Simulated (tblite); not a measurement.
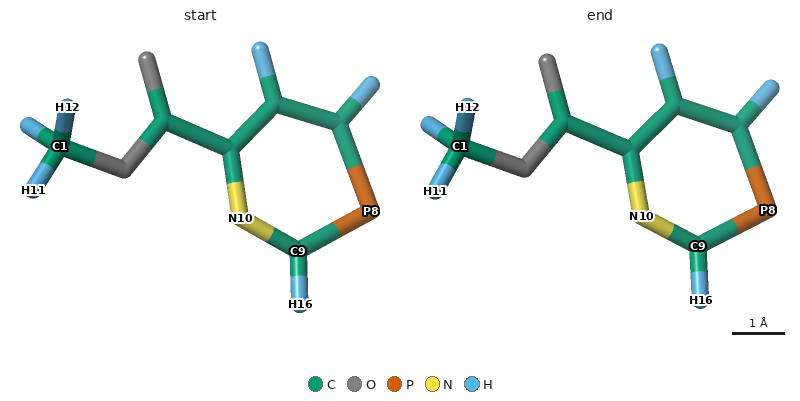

The structure of C$_{6}$H$_{6}$NO$_{2}$P before (left) and after (right) a relaxation, at one scale.

Style: stick. Shown at a tilt.

Theory: tblite 0.8.0, GFN2-xTB geometry optimisation, gas phase. 

> Describe what moved and what it gained.

After 17 geometry steps the energy has fallen by 41.0 kJ/mol. The largest move after the best rigid fit is that of a C atom, 0.095 Å. Largest moves by element: C 0.095 Å, H 0.088 Å, P 0.062 Å, O 0.045 Å, N 0.040 Å. Some distances before and after: C–P 1.833 → 1.740 Å, C–N 1.359 → 1.304 Å, C–N 1.367 → 1.327 Å, C–O 1.363 → 1.330 Å. Among the angles between lasting bonds that change: C–C–H 117.4° → 120.6°, P–C–N 125.4° → 128.6°, H–C–H 107.9° → 110.6°.
